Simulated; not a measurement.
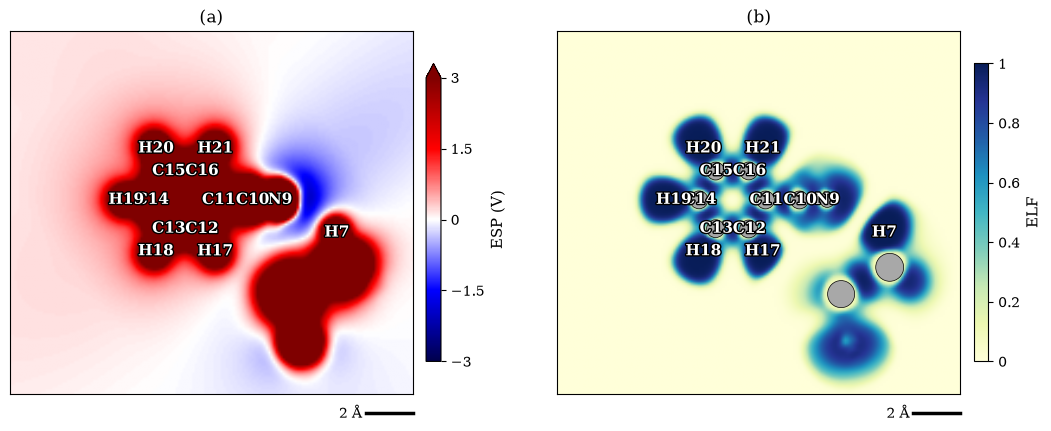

Figure. C7H8Cl3NSi2. (a) molecular electrostatic potential; (b) electron localisation function on the plane of atoms C16, C15 and H20. Grey discs cover the atomic cores in the ELF map.

At this geometry the atoms fall into two loosely joined parts.

Level of theory: DFT PBE, Gaussian basis def2-SVP.

```xyz
21

Si   -1.6071   -0.6245   -2.1544
Cl    0.0024   -1.6548   -1.3357
Cl   -3.3333   -1.7126   -1.7415
Cl   -1.3574   -0.6008   -4.2227
Si   -1.7095    1.5424   -1.2669
H    -1.8576    1.4102    0.2235
H    -2.8710    2.2693   -1.8714
H    -0.4070    2.2217   -1.5874
N    -4.7425    1.3992   -3.7214
C    -5.1780    0.5379   -4.3901
C    -5.7153   -0.5118   -5.2086
C    -5.0230   -1.7404   -5.3314
C    -5.5570   -2.7579   -6.1317
C    -6.7718   -2.5640   -6.8102
C    -7.4598   -1.3449   -6.6896
C    -6.9391   -0.3179   -5.8930
H    -4.0735   -1.8820   -4.7966
H    -5.0182   -3.7128   -6.2261
H    -7.1856   -3.3683   -7.4376
H    -8.4113   -1.1923   -7.2210
H    -7.4705    0.6395   -5.7923
```

**What do the fields say about this system?**

- Atoms in the plane: H, N and C.
- C–N (1.17 Å): the ELF peaks at about 0.85 between the atoms: a short, multiple covalent bond.
- C–C (1.40 Å): the ELF peaks at about 0.95 between the atoms: a covalent bond.
- C–H (1.10 Å): the ELF climbs to about 1 towards the hydrogen, as it does in any bond to H: a covalent bond by its length.
- The ELF also peaks beside Cl2 and N9, away from the bonds: lone-pair regions.
- Outside the dense part of the molecule the potential is most negative (−1.9 V) near N9.

Timing: the PBE relaxation behind this (21 atoms in its input) took 5.9 min on 4 threads of Arm Neoverse V1, with a peak memory of 0.48 GiB. Launch command: `dft run input.yaml --threads 4 --pin off --max-ram 10240MiB --backend cpu --events-out ev --progress --plain --runs-dir out`. The host was shared with other jobs. The program was a development build.
